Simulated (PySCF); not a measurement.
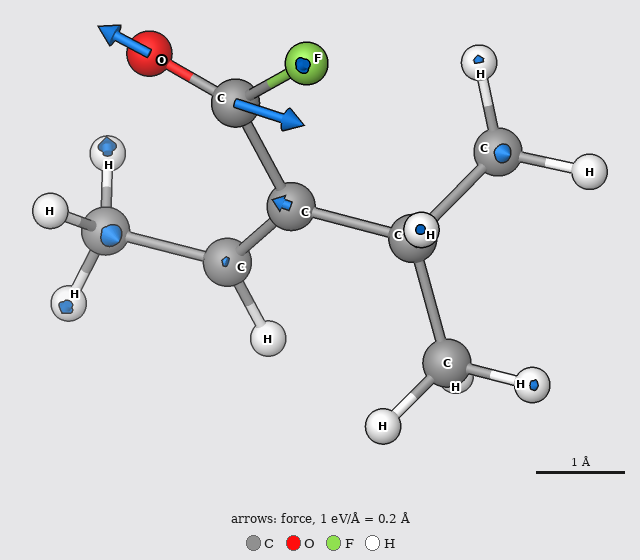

Starting geometry of C7H11FO with the computed forces as blue arrows. A ball-and-stick model, seen at a tilt.

The start comes from GFN2-xTB. Its atoms were then displaced at random by about 0.01 Å.

These are results of PBE0-D3(BJ)/def2-SVP geometry optimisation, gas phase (PySCF), not measurements. 

> What follows when this structure is relaxed?

It isn't relaxed: the largest force vector, on a C atom, is 4.49 eV/Å. The final displacements have little in common with the starting forces (cosine between the two patterns 0.23). The largest move after the best rigid fit is that of the F atom, 0.12 Å. Largest moves by element: F 0.12 Å, H 0.11 Å, C 0.07 Å, O 0.03 Å. Some distances before and after: C–F 1.404 → 1.350 Å, C–O 1.151 → 1.189 Å, C–H 1.069 → 1.102 Å, C–C 1.484 → 1.517 Å. Bond angles that change, for instance: C–C–O 132.1° → 128.7°, C–C–H 108.8° → 112.0°, H–C–H 111.2° → 108.2°. Over 9 geometry steps the energy falls by 21.3 kJ/mol.

Cost: the PBE0-D3(BJ)/def2-SVP geometry optimisation behind this (20 atoms in its input) took 1.8 min on one thread of Intel Xeon 6975P-C, with a peak memory of 0.8 GiB. The host was shared with other jobs, which can slow a run.
